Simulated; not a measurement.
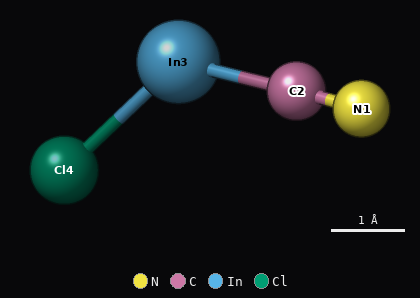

The starting structure (ball-and-stick view, seen at a tilt; atoms are numbered from 1 in the order of the input). Sticks mark near contacts.

## Geometry relaxation, with input and output: CClInN

System: CClInN, multiplicity 2.
Method: r2SCAN/def2-SVP, UKS, core potentials def2-SVP.

Figures and captions count atoms from 1; the log counts them from 0 in places.

## Input
```yaml
basis:
  gaussian:
    orbitals: def2-SVP
crystal:
  periodic: [false, false, false]
  atoms:
    - {symbol: "N", position_ang: [-1.392600, 1.451400, 1.648800]}
    - {symbol: C, position_ang: [-0.781900, 0.784400, 0.934900]}
    - {symbol: In, position_ang: [0.330400, -0.389600, -0.376400]}
    - {symbol: Cl, position_ang: [1.459700, 0.361000, -2.209100]}
magnetization:
  spin_polarized: true
  initial_magnetization: 1
relax: {}
hamiltonian:
  xc: r2scan
```

Command:
```bash
dft run molecule.yaml --threads 1 --pin off --max-ram 3480MiB --events-out events.jsonl --progress --plain --runs-dir runs
```

## What the program printed
```
The last accepted step is kept in runs//last_step.txt (removed where the run ends without a failure and the disk answers)
Functional definition: r2SCAN
  name "r2SCAN"
  parameter k0 = 0.174
  parameter k1 = 0.065
  parameter a1 = 4.9479
  exchange = r2scan_x(k0 = k0, k1 = k1, a1 = a1)
  correlation = r2scan_c
841 factors; their error is unknown
mean field evaluation 1: about -20211.7112 eV, gradient 3.1e1 eV
mean field evaluation 2: about -20124.2833 eV, gradient 1.0e2 eV
mean field evaluation 4: about -20216.5089 eV, gradient 1.1e1 eV
mean field evaluation 8: about -20217.0573 eV, gradient 6.6e-2 eV
mean field evaluation 16: about -20217.0297 eV, gradient 2.3e-4 eV
mean field -20217.02970489 eV, -742.9621380600 hartree, gradient 2.9e-5 eV, S^2 0.753862; 0 other end points of the search recorded, 0 dependent functions left out
the calculation of the forces begins
reference -20217.02972046 eV, -742.9621386321 hartree; 26, 25 occupied and 46, 47 virtual orbitals, 841 factors
relax step   1: F+E_penalty+E_count = -20217.02970489 eV  Δ(F+E_penalty+E_count) = +0.000e0 eV  max|allowed force component| = 1.527e0 eV/Å  Δτ_max = 0.0000 Å  (37 SCF iters, accepted)
these checks for a lower state are left out or cut short: starts, cluster_reference, orbital_swaps, neighbouring_geometries, increment
841 factors; their error is unknown
mean field -20217.19641003 eV, -742.9682643608 hartree, gradient 1.8e-5 eV, S^2 0.754590; 0 other end points of the search recorded, 0 dependent functions left out
the calculation of the forces begins
reference -20217.19642537 eV, -742.9682649245 hartree; 26, 25 occupied and 46, 47 virtual orbitals, 841 factors
relax step   2: F+E_penalty+E_count = -20217.19641003 eV  Δ(F+E_penalty+E_count) = -1.667e-1 eV  max|allowed force component| = 2.206e-1 eV/Å  Δτ_max = 0.1338 Å  (39 SCF iters, accepted)
these checks for a lower state are left out or cut short: starts, cluster_reference, orbital_swaps, neighbouring_geometries, increment
841 factors; their error is unknown
mean field evaluation 32: about -20217.2018 eV, gradient 5.6e-5 eV
mean field -20217.20177155 eV, -742.9684613927 hartree, gradient 1.5e-5 eV, S^2 0.754531; 0 other end points of the search recorded, 0 dependent functions left out
the calculation of the forces begins
reference -20217.20178684 eV, -742.9684619549 hartree; 26, 25 occupied and 46, 47 virtual orbitals, 841 factors
relax step   3: F+E_penalty+E_count = -20217.20177155 eV  Δ(F+E_penalty+E_count) = -5.362e-3 eV  max|allowed force component| = 3.984e-2 eV/Å  Δτ_max = 0.0534 Å  (38 SCF iters, accepted)
these checks for a lower state are left out or cut short: starts, cluster_reference, orbital_swaps, neighbouring_geometries, increment
841 factors; their error is unknown
mean field -20217.20201990 eV, -742.9684705195 hartree, gradient 1.0e-5 eV, S^2 0.754507; 0 other end points of the search recorded, 0 dependent functions left out
the calculation of the forces begins
reference -20217.20203520 eV, -742.9684710818 hartree; 26, 25 occupied and 46, 47 virtual orbitals, 841 factors
relax step   4: F+E_penalty+E_count = -20217.20201990 eV  Δ(F+E_penalty+E_count) = -2.484e-4 eV  max|allowed force component| = 1.130e-2 eV/Å  Δτ_max = 0.0069 Å  (41 SCF iters, accepted)
these checks for a lower state are left out or cut short: starts, cluster_reference, orbital_swaps, neighbouring_geometries, increment
841 factors; their error is unknown
mean field -20217.20217534 eV, -742.9684762319 hartree, gradient 1.0e-5 eV, S^2 0.754500; 0 other end points of the search recorded, 0 dependent functions left out
the calculation of the forces begins
reference -20217.20219064 eV, -742.9684767941 hartree; 26, 25 occupied and 46, 47 virtual orbitals, 841 factors
relax step   5: F+E_penalty+E_count = -20217.20217534 eV  Δ(F+E_penalty+E_count) = -1.554e-4 eV  max|allowed force component| = 2.493e-2 eV/Å  Δτ_max = 0.0134 Å  (39 SCF iters, accepted)
these checks for a lower state are left out or cut short: starts, cluster_reference, orbital_swaps, neighbouring_geometries, increment
841 factors; their error is unknown
mean field -20217.20221146 eV, -742.9684775593 hartree, gradient 1.0e-5 eV, S^2 0.754481; 0 other end points of the search recorded, 0 dependent functions left out
the calculation of the forces begins
reference -20217.20222676 eV, -742.9684781216 hartree; 26, 25 occupied and 46, 47 virtual orbitals, 841 factors
relax step   6: F+E_penalty+E_count = -20217.20221146 eV  Δ(F+E_penalty+E_count) = -3.612e-5 eV  max|allowed force component| = 5.827e-3 eV/Å  Δτ_max = 0.0021 Å  (42 SCF iters, accepted)
841 factors; their error is unknown
mean field evaluation 64: about -20217.2138 eV, gradient 1.6e0 eV
```

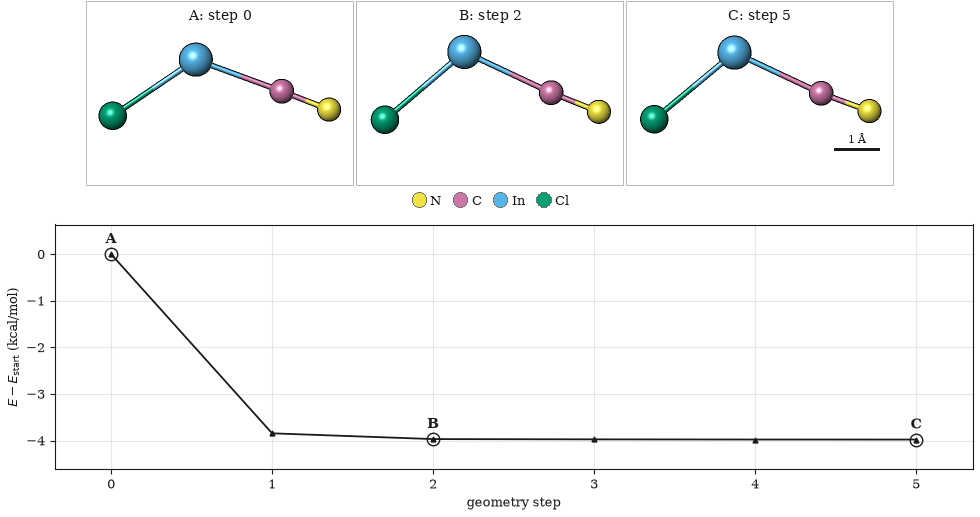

Frames of the relaxation (ball-and-stick view, seen on its broad side) above the curves, on which the letters mark them (the first geometry is step 0 here and step 1 in the log).

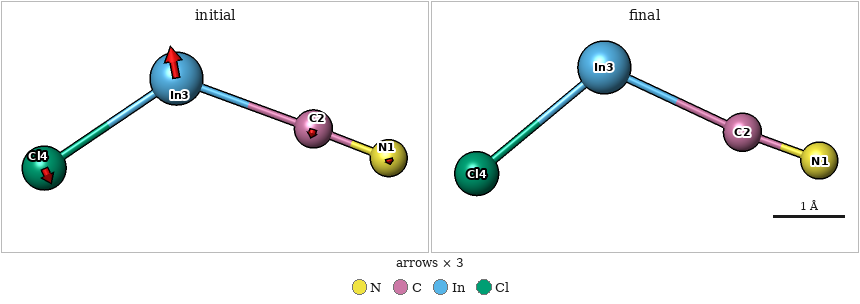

Before (left) and after (right) the relaxation, at one scale (ball-and-stick view, seen on its broad side). The red arrows give the displacements, magnified 3 times. After 5 geometry steps the energy has fallen by 3.98 kcal/mol. Largest force component: 1.5 eV/Å at the start, 0.0058 eV/Å at the end. The largest move after the best rigid fit is that of In3, 0.16 Å. Largest moves by element: In 0.16 Å, Cl 0.09 Å, C 0.05 Å, N 0.03 Å. Among the contacts that change: C2–In3 2.082 → 2.176 Å, In3–Cl4 2.280 → 2.370 Å, N1–C2 1.152 → 1.168 Å. Among the angles that change: C2–In3–Cl4 125.8° → 115.2°, N1–C2–In3 178.9° → 175.0°. (Atoms are counted from 1 in the order of the input.)

```
mean field -20217.20221146 eV, -742.9684775593 hartree, gradient 1.1e-5 eV, S^2 0.754481; 1 other end points of the search recorded, 0 dependent functions left out
the calculation of the forces begins
reference -20217.20222676 eV, -742.9684781216 hartree; 26, 25 occupied and 46, 47 virtual orbitals, 841 factors
Total energy: -20217.20222676 eV, -742.9684781216 hartree
Atom 0 at    -1.396377     1.486029     1.645405 Å, force    -0.004739     0.004544     0.005722 eV/Å
Atom 1 at    -0.772344     0.826828     0.909983 Å, force     0.004761    -0.004298    -0.005827 eV/Å
Atom 2 at     0.343284    -0.549841    -0.353703 Å, force     0.000770     0.000454    -0.001227 eV/Å
Atom 3 at     1.441037     0.444183    -2.203485 Å, force    -0.000793    -0.000701     0.001332 eV/Å
Dipole moment:     0.209743    -0.737474    -0.113995 e Å
```

## Trajectory as extended XYZ (Å, eV, eV/Å), 6 frames, from step=1 to step=6
```
4
Properties=species:S:1:pos:R:3:forces:R:3 step=1 energy=-20217.02971
N    -1.3926    1.4514    1.6488   -1.0671   1.0278   1.2831
C    -0.7819    0.7844    0.9349    0.5004  -0.1238  -0.6939
In    0.3304   -0.3896   -0.3764   -0.0301  -1.5274   0.4380
Cl    1.4597    0.3610   -2.2091    0.5969   0.6234  -1.0272
4
Properties=species:S:1:pos:R:3:forces:R:3 step=2 energy=-20217.19641
N    -1.4013    1.4933    1.6506    0.0354  -0.0860  -0.0291
C    -0.7848    0.8063    0.9334   -0.0777   0.2206   0.0557
In    0.3400   -0.5215   -0.3562    0.1261  -0.1230  -0.1513
Cl    1.4617    0.4291   -2.2296   -0.0838  -0.0117   0.1247
4
Properties=species:S:1:pos:R:3:forces:R:3 step=3 energy=-20217.20177
N    -1.3891    1.4997    1.6312    0.0020  -0.0161   0.0014
C    -0.7726    0.8138    0.9138    0.0096  -0.0004  -0.0139
In    0.3444   -0.5644   -0.3516    0.0026   0.0398  -0.0140
Cl    1.4329    0.4581   -2.1953   -0.0141  -0.0234   0.0265
4
Properties=species:S:1:pos:R:3:forces:R:3 step=4 energy=-20217.20202
N    -1.3912    1.4958    1.6353   -0.0025  -0.0102   0.0063
C    -0.7729    0.8163    0.9136    0.0059   0.0102  -0.0113
In    0.3442   -0.5576   -0.3531   -0.0043   0.0021   0.0057
Cl    1.4355    0.4527   -2.1977    0.0009  -0.0022  -0.0007
4
Properties=species:S:1:pos:R:3:forces:R:3 step=5 energy=-20217.20217
N    -1.3964    1.4880    1.6449    0.0214  -0.0249  -0.0246
C    -0.7730    0.8256    0.9112   -0.0106   0.0124   0.0121
In    0.3440   -0.5516   -0.3543   -0.0082   0.0153   0.0080
Cl    1.4409    0.4452   -2.2036   -0.0027  -0.0028   0.0046
4
Properties=species:S:1:pos:R:3:forces:R:3 step=6 energy=-20217.20221
N    -1.3964    1.4860    1.6454   -0.0047   0.0045   0.0057
C    -0.7723    0.8268    0.9100    0.0048  -0.0043  -0.0058
In    0.3433   -0.5498   -0.3537    0.0008   0.0005  -0.0012
Cl    1.4410    0.4442   -2.2035   -0.0008  -0.0007   0.0013
```

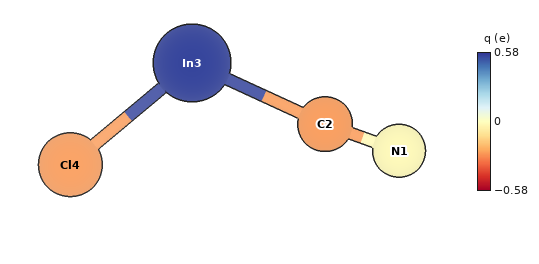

Mulliken charges, as the colour of each atom (ball-and-stick view, seen on its broad side; atoms are numbered from 1 in the order of the input). By element: N −0.02, C −0.27, In +0.55 and Cl −0.27 e.

## Summary

- outcome: converged
- total energy: −742.968478 hartree
- basis functions: 72
- largest force: 0.009 eV/Å
- ⟨S²⟩: 0.754
- SCF solution under orbital rotations: stable
- dipole moment: 3.72 D
- hardware: 1 thread of Intel Xeon @ 2.50GHz (Skylake/Cascade Lake), 128 GiB of memory available, shared host
- wall time: 44 s
- peak memory: 0.23 GiB
